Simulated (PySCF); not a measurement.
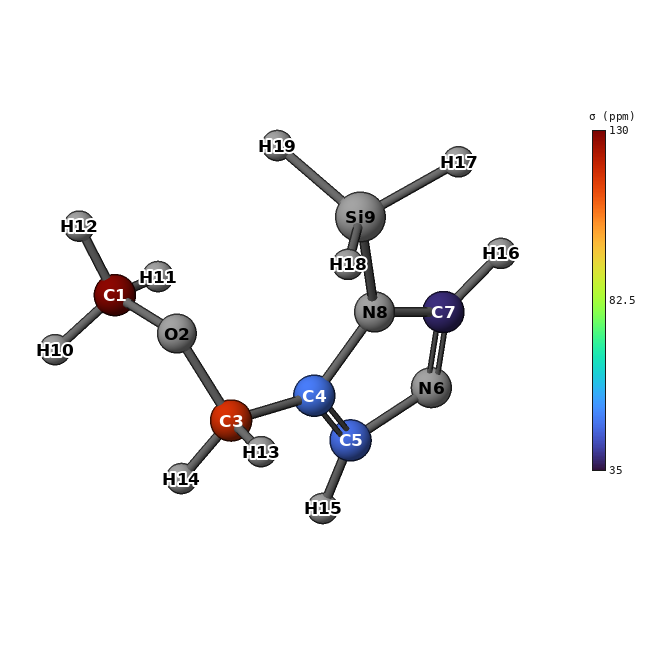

Atoms are coloured by their isotropic NMR shieldings (C only, the others grey). The geometry was computed by an optimisation with PBE0-D3(BJ)/def2-SVP. No frequency run is at hand to confirm it as a minimum. Method: GIAO PBE0/pcSseg-1 NMR shielding, non-relativistic, gas phase (PySCF 2.14.0).

> Which C atom is the most shielded (lowest chemical shift)?

C1 (128.3 ppm).

> Which C atom is the least shielded (highest chemical shift)?

C7 (38.5 ppm).

> How wide is the range of C shifts?

89.8 ppm.

Give the isotropic NMR shieldings of the C atoms atom by atom.

```csv
atom,σ (ppm)
C1,128.3
C3,117.8
C4,49.0
C5,47.5
C7,38.5
```

Timing: the PBE0/pcSseg-1 NMR shielding run behind this (19 atoms in its input) took 83 s (wall time) on one thread of Arm Neoverse N1, with a peak memory of 0.98 GiB. The host was shared with other jobs, which can slow a run.
